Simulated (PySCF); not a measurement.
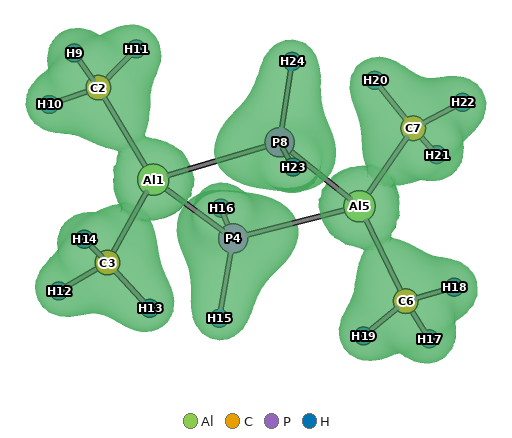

Figure. C4H16Al2P2 ((Me2Al-mu-PH2)2). Isosurface of the total electron density at 0.5 e/Å³ (green), seen at a tilt.

Geometry: PBE0-D3(BJ)/def2-SVP.

Theory: PBE0/pcSseg-1 Al:pcSseg-2, SCF density, gas phase, non-relativistic in PySCF 2.14.0.

```yaml
atoms:
  - { symbol: Al, position_ang: [0.2321, 1.0174, 1.4963] }
  - { symbol: C, position_ang: [-0.9563, 2.5405, 1.8555] }
  - { symbol: C, position_ang: [1.7344, 0.4423, 2.6271] }
  - { symbol: P, position_ang: [-1.0735, -0.9604, 0.8164] }
  - { symbol: Al, position_ang: [-0.2616, -1.0068, -1.5123] }
  - { symbol: C, position_ang: [1.0119, -2.4891, -1.7233] }
  - { symbol: C, position_ang: [-1.7313, -0.5565, -2.7368] }
  - { symbol: P, position_ang: [0.9627, 1.0321, -0.8592] }
  - { symbol: H, position_ang: [-0.3869, 3.4832, 1.9193] }
  - { symbol: H, position_ang: [-1.4837, 2.4118, 2.8161] }
  - { symbol: H, position_ang: [-1.7245, 2.6737, 1.0762] }
  - { symbol: H, position_ang: [1.3916, 0.1799, 3.6424] }
  - { symbol: H, position_ang: [2.2586, -0.4388, 2.2214] }
  - { symbol: H, position_ang: [2.4813, 1.2474, 2.7325] }
  - { symbol: H, position_ang: [-0.8351, -2.1318, 1.5774] }
  - { symbol: H, position_ang: [-2.4774, -0.8418, 0.9688] }
  - { symbol: H, position_ang: [0.4905, -3.4605, -1.7602] }
  - { symbol: H, position_ang: [1.5845, -2.3899, -2.6612] }
  - { symbol: H, position_ang: [1.7417, -2.5396, -0.8985] }
  - { symbol: H, position_ang: [-2.3107, 0.3179, -2.3978] }
  - { symbol: H, position_ang: [-2.4367, -1.3995, -2.8318] }
  - { symbol: H, position_ang: [-1.3563, -0.3288, -3.7489] }
  - { symbol: H, position_ang: [2.3638, 1.0000, -1.0677] }
  - { symbol: H, position_ang: [0.6235, 2.1969, -1.5917] }
```

**What does this surface tell about the bonding?**

At this value the surface falls into four separate pieces. It bridges the sampled C–Al (1.97 Å), C–H (1.10 Å) and P–H (1.42 Å) contacts, where the density stays above the isovalue. It is pinched off along the sampled Al–P (2.47 Å) contacts. On the grid the lowest density along these lines, outside the cores, is 0.63 e/Å³ (C–Al, 1.97 Å), 0.33 e/Å³ (Al–P, 2.47 Å), 1.8 e/Å³ (C–H, 1.10 Å) and 1 e/Å³ (P–H, 1.42 Å).

Run time: the PBE0/pcSseg-1 Al:pcSseg-2 NMR shielding run behind this (24 atoms in its input) took 30 s of wall time on 2 threads of AMD EPYC 9R45, with a peak memory of 2.2 GiB. The host was shared, so the time is rough.
